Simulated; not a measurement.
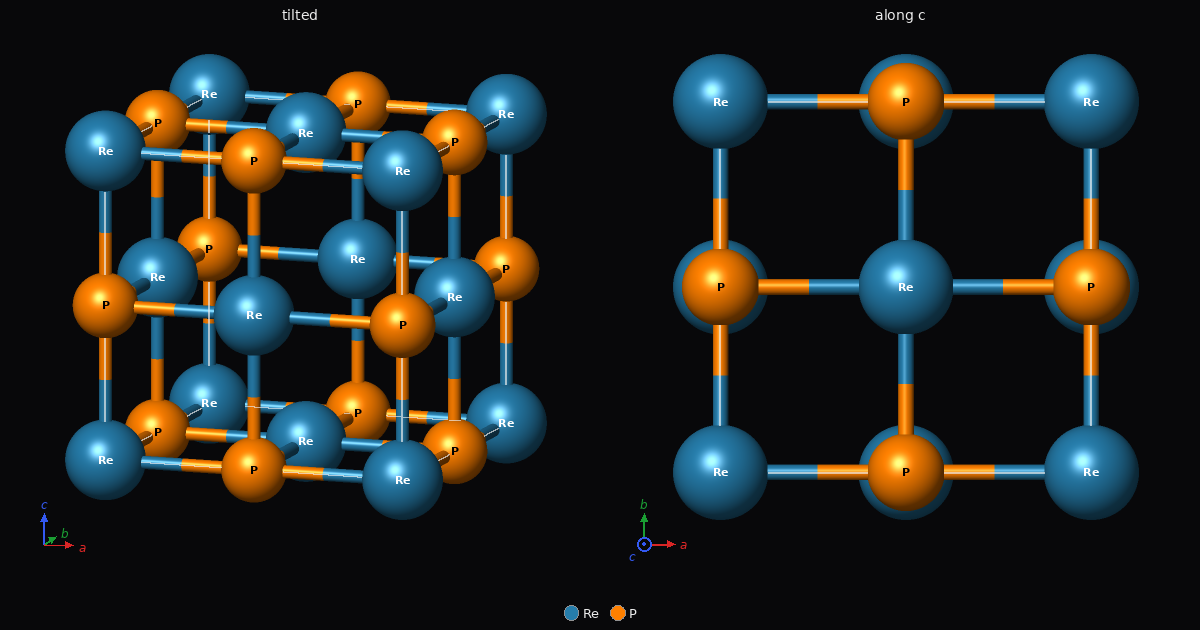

This ball-and-stick model is shown slightly off an axis and along the c axis. One conventional unit cell is framed, with atoms on its boundary repeated. Cell: a = 4.77 Å, b = 4.77 Å, c = 4.77 Å, α = 90.00°, β = 90.00°, γ = 90.00°.

The structure comes from a structure type filled with these elements by a generator (whether the compound takes this form wasn't checked). Earlier steps of the study may have refined or changed the cell and positions. It went into a calculation with the program.

Give a description of the structure.

Formula: Re₄P₃. The structure has Pm-3m (No. 221) symmetry and a primitive cubic lattice. Cell content 4 Re, 3 P; Z = 1. P is coordinated by six Re in an octahedral arrangement at about 2.4 Å. Re takes two kinds of site: 3c with four P in a square planar arrangement at about 2.4 Å; 1a with six P in an octahedral arrangement at about 2.4 Å. The bonds build a three-dimensional framework.

The numbers come from DFT PBE, scalar-relativistic, plane waves, PAW, using plane waves to 420 eV, an 8×8×8 grid in reciprocal space, Gaussian smearing of 0.1 eV, no spin polarisation.

Does it come out as a metal, or with a gap?

A metal: bands cross the Fermi level.

What charge does Bader's analysis assign to each element?

Re +0.45 to +0.65 e; P -0.67 e.

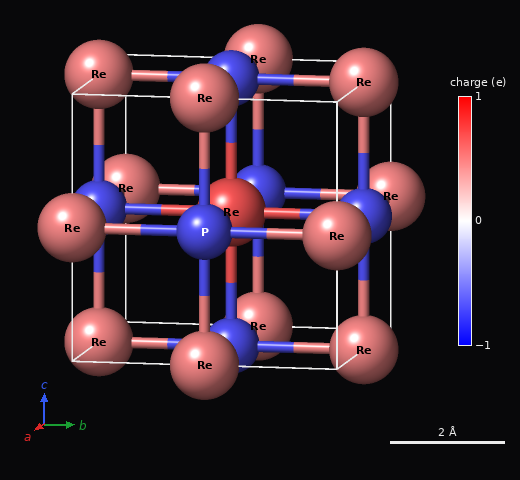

The atoms coloured by those charges. The run's cell of 7 atoms is drawn, so axes and origin can differ from the first picture.

Is this the optimised geometry for these settings?

Yes. All forces vanish to within 0.01 eV/Å. The pressure is 0.0 GPa, close to zero.

The PBE single point behind this (7 atoms in its input) took 2.4 min (wall time) on one thread of Intel Xeon Platinum 8259CL (Skylake/Cascade Lake), with a peak memory of 0.58 GiB. Command: `dft run input.yaml --threads 1 --pin off --max-ram 2048MiB --backend cpu --events-out ev --progress --plain --runs-dir out`. The host was shared with other jobs. The program was a development build.
